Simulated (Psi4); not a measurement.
Stability calculation, with input and output: BPH₃Cl

System: BPH₃Cl, SMILES PBCl.
Method: HF/pcseg-0, RHF, sfX2C (Psi4 1.11).

The geometry comes from this level: GFN2-xTB.

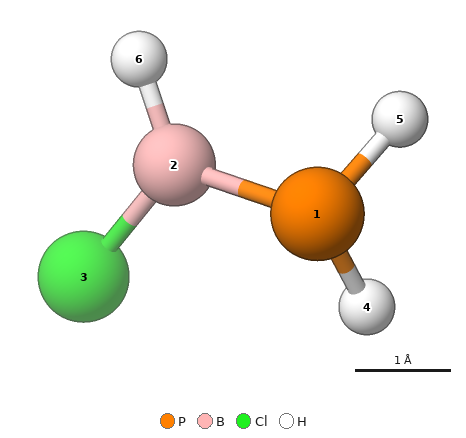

Figure 1. The input geometry (ball-and-stick view, seen at a tilt; atoms are numbered from 1 in the order of the input).

**The input (calc.py)**
```python
import psi4

psi4.set_memory('1600 MB')
psi4.set_num_threads(1)
psi4.set_output_file('psi4.out', False)

molecule = psi4.geometry("""
P
B 1 1.884182
Cl 2 1.695166 1 120.04083
H 1 1.379723 2 100.18986 3 41.78117
H 1 1.379484 4 95.98402 2 -100.04143
H 2 1.173216 3 118.64432 1 -172.41579
symmetry c1
""")

psi4.set_options({
    'basis': 'pcseg-0',
    'scf_type': 'pk',
    'stability_analysis': 'check',
    'ints_tolerance': 1e-07,
    'level_shift': 0.5,
    'maxiter': 60,
    'relativistic': 'x2c',
})

e = psi4.energy("hf")
print('E =', round(e, 9))
for k, v in sorted(psi4.core.scalar_variables().items()):
    print(f'{k:45s} {v:18.10f}')
```

Machine: 1 thread of AMD EPYC (Zen 3), 64 GiB of memory available, shared host.

Run as:
```bash
python calc.py
```

**Log**
```
Psi4 1.11 release

Relativistic analytic gradients are not implemented yet, re-routing to finite differences.

   => Loading Basis Set <=

    Name: PCSEG-0
    Role: ORBITAL
    Keyword: BASIS

         ---------------------------------------------------------
                                   SCF
                              RHF Reference
                        1 Threads,   1525 MiB Core
         ---------------------------------------------------------

  ==> Geometry <==

    Molecular point group: c1
    Full point group: C1

    Geometry (in Angstrom), charge = 0, multiplicity = 1:

       Center              X                  Y                   Z               Mass
    ------------   -----------------  -----------------  -----------------  -----------------
         P            0.020840540616     0.628752457935    -1.479889695151    30.973761998420
         B            0.020840540616     0.628752457935     0.404292304849    11.009305360000
         CL           0.020840540616    -0.838699986145     1.252921253166    34.968852682000
         H           -0.883951504241    -0.383871940545    -1.723977261194     1.007825032230
         H           -0.864050671063     1.665981013886    -1.689891058166     1.007825032230
         H            0.156734282785     1.626550041991     1.006262947610     1.007825032230

  Running in c1 symmetry.

  Rotational constants: A =      1.16101  B =      0.10107  C =      0.09453 [cm^-1]
  Rotational constants: A =  34806.18399  B =   3029.90631  C =   2833.81323 [MHz]
  Nuclear repulsion =  119.275931163261760

  Charge       = 0
  Multiplicity = 1
  Electrons    = 40
  Nalpha       = 20
  Nbeta        = 20

  ==> Algorithm <==

  SCF Algorithm Type is PK.
  DIIS enabled.
  MOM disabled.
  Fractional occupation disabled.
  Guess Type is SAD.
  Energy threshold   = 1.00e-06
  Density threshold  = 1.00e-06
  Integral threshold = 1.00e-07

  ==> Primary Basis <==

  Basis Set: PCSEG-0
    Blend: PCSEG-0
    Number of shells: 25
    Number of basis functions: 41
    Number of Cartesian functions: 41
    Spherical Harmonics?: true
    Max angular momentum: 1

   => Loading Basis Set <=

    Name: (PCSEG-0 AUX)
    Role: DECON
    Keyword: BASIS_RELATIVISTIC

  ==> Integral Setup <==

  Using in-core PK algorithm.
   Calculation information:
      Number of atoms:                   6
      Number of AO shells:              25
      Number of primitives:             48
      Number of atomic orbitals:        41
      Number of basis functions:        41

      Integral cutoff                 1.00e-07
      Number of threads:                 1

  Performing in-core PK
  Using 742182 doubles for integral storage.
  We computed 41516 shell quartets total.
  Whereas there are 52975 unique shell quartets.

  ==> DiskJK: Disk-Based J/K Matrices <==

    J tasked:                  Yes
    K tasked:                  Yes
    wK tasked:                  No
    Memory [MiB]:             1144
    Schwarz Cutoff:          1E-07

 OEINTS: Using relativistic (X2C) overlap, kinetic, and potential integrals.
         ------------------------------------------------------------
         Spin-Free X2C Integrals at the One-Electron Level (SFX2C-1e)
         ------------------------------------------------------------

  ==> X2C Options <==

    Computational Basis: PCSEG-0
    X2C Basis: (PCSEG-0 AUX)
    The X2C Hamiltonian will be computed in the X2C Basis

    Comparing only 41 out of 78 elements of H_Dirac

    The 1-norm of |H_X2C - H_Dirac| is: 74.075888102613

    WARNING: The X2C and Dirac Hamiltonians have substatially different eigenvalues!
             This is probably caused by the recontraction of the basis set.

  Minimum eigenvalue in the overlap matrix is 1.0923207947E-02.
  Reciprocal condition number of the overlap matrix is 2.5883593983E-03.
    Using symmetric orthogonalization.

  ==> Pre-Iterations <==

  SCF Guess: Superposition of Atomic Densities via on-the-fly atomic UHF (no occupation information).

   -------------------------
    Irrep   Nso     Nmo
   -------------------------
     A         41      41
   -------------------------
    Total      41      41
   -------------------------

  ==> Iterations <==

                        Total Energy        Delta E     RMS |[F,P]|

   @RHF iter SAD:  -827.33381865910906   -8.27334e+02   0.00000e+00
   @RHF iter   1:  -827.55731169767523   -2.23493e-01   4.51299e-03 ADIIS/DIIS
   @RHF iter   2:  -827.58649493908229   -2.91832e-02   1.22956e-03 ADIIS/DIIS
   @RHF iter   3:  -827.58898153449627   -2.48660e-03   4.40153e-04 ADIIS/DIIS
   @RHF iter   4:  -827.58946184363276   -4.80309e-04   1.19855e-04 ADIIS/DIIS
   @RHF iter   5:  -827.58952559139664   -6.37478e-05   3.83231e-05 DIIS
   @RHF iter   6:  -827.58953105505907   -5.46366e-06   8.37695e-06 DIIS
   @RHF iter   7:  -827.58953128168014   -2.26621e-07   1.78092e-06 DIIS
   @RHF iter   8:  -827.58953129107442   -9.39428e-09   6.44717e-07 DIIS
  Energy and wave function converged.

    SO Integrals not on disk. Computing...done.
	Presorting SO-basis two-electron integrals.
	Sorting File: SO Ints (nn|nn) nbuckets = 1
	Constructing frozen core operators
	Starting first half-transformation.
	Sorting half-transformed integrals.
	First half integral transformation complete.
	Starting second half-transformation.
	Two-electron integral transformation complete.
	Starting first half-transformation.
	Sorting half-transformed integrals.
	First half integral transformation complete.
	Starting second half-transformation.
	Two-electron integral transformation complete.
    Lowest singlet (RHF->RHF) stability eigenvalues:
       A 0.218744         A 0.267907         A 0.308898         A 0.323036
       A 0.340361

    Lowest triplet (RHF->UHF) stability eigenvalues:
       A 0.137654         A 0.205853         A 0.209607         A 0.237033
       A 0.241514

  ==> Post-Iterations <==

    Orbital Energies [Eh]
    ---------------------

    Doubly Occupied:

       1A   -105.141901     2A    -80.108982     3A    -10.552815
       4A     -8.075694     5A     -8.072128     6A     -8.071492
       7A     -7.693880     8A     -7.461108     9A     -5.413135
      10A     -5.413004    11A     -5.410244    12A     -1.151836
      13A     -0.906815    14A     -0.690800    15A     -0.596223
      16A     -0.541566    17A     -0.524671    18A     -0.508423
      19A     -0.445253    20A     -0.379245

    Virtual:

      21A      0.064493    22A      0.168780    23A      0.193255
      24A      0.259361    25A      0.282047    26A      0.313460
      27A      0.406267    28A      0.569873    29A      0.617086
      30A      0.662792    31A      0.692405    32A      0.785392
      33A      0.839770    34A      0.843241    35A      1.063782
      36A      1.080035    37A      1.096391    38A      1.131791
      39A      1.272315    40A      1.331281    41A      1.433480

    Final Occupation by Irrep:
              A
    DOCC [    20 ]
    NA   [    20 ]
    NB   [    20 ]

  @RHF Final Energy:  -827.58953129107442

   => Energetics <=

    Nuclear Repulsion Energy =            119.2759311632617596
    One-Electron Energy =               -1379.4124621287744503
    Two-Electron Energy =                 432.5469996744382115
    Total Energy =                       -827.5895312910745361

Computation Completed

Properties will be evaluated at   0.000000,   0.000000,   0.000000 [a0]

Properties computed using the SCF density matrix

 Multipole Moments:

 ------------------------------------------------------------------------------------
     Multipole            Electronic (a.u.)      Nuclear  (a.u.)        Total (a.u.)
 ------------------------------------------------------------------------------------

 L = 1.  Multiply by 2.5417464519 to convert [e a0] to [Debye]
 Dipole X            :          1.0430807           -1.5498927           -0.5068120
 Dipole Y            :         -1.8571238            2.3164424            0.4593186
 Dipole Z            :          2.3694002           -2.4279730           -0.0585728
 Magnitude           :                                                    0.6864858

 ------------------------------------------------------------------------------------

	total time  =          1 seconds =       0.02 minutes
```

**Standard output**
```
E = -827.589531291
CURRENT ENERGY                                   -827.5895312911
CURRENT REFERENCE ENERGY                         -827.5895312911
DD SOLVATION ENERGY                                 0.0000000000
HF KINETIC ENERGY                                 820.2120768571
HF POTENTIAL ENERGY                             -1647.8016081482
HF TOTAL ENERGY                                  -827.5895312911
HF VIRIAL RATIO                                     2.0089945694
NUCLEAR REPULSION ENERGY                          119.2759311633
ONE-ELECTRON ENERGY                             -1379.4124621288
PCM POLARIZATION ENERGY                             0.0000000000
PE ENERGY                                           0.0000000000
SCF ITERATION ENERGY                             -827.5895312911
SCF ITERATIONS                                      8.0000000000
SCF TOTAL ENERGY                                 -827.5895312911
TWO-ELECTRON ENERGY                               432.5469996744
```

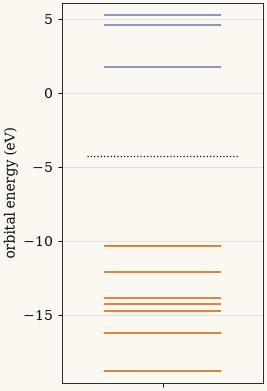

Figure 2. Orbital energies near the frontier; the dotted line parts filled from empty levels, and levels within 0.02 eV of each other stand side by side. Highest filled −10.32 eV, lowest empty 1.75 eV, 12.07 eV apart.

**Key numbers**

| quantity | value |
| --- | --- |
| outcome | converged |
| total energy | −827.589531 hartree |
| basis functions | 41 |
| HOMO | −10.32 eV |
| LUMO | 1.75 eV |
| dipole moment | 1.74 D |
| wall time | 2.5 s |
| peak memory | 0.19 GiB |

Settings chosen away from the usual ones: ints_tolerance set to 1e-07; level_shift set to 0.5. These settings are looser than, or depart from, a standard set-up, so the numbers are not reference values for this system.
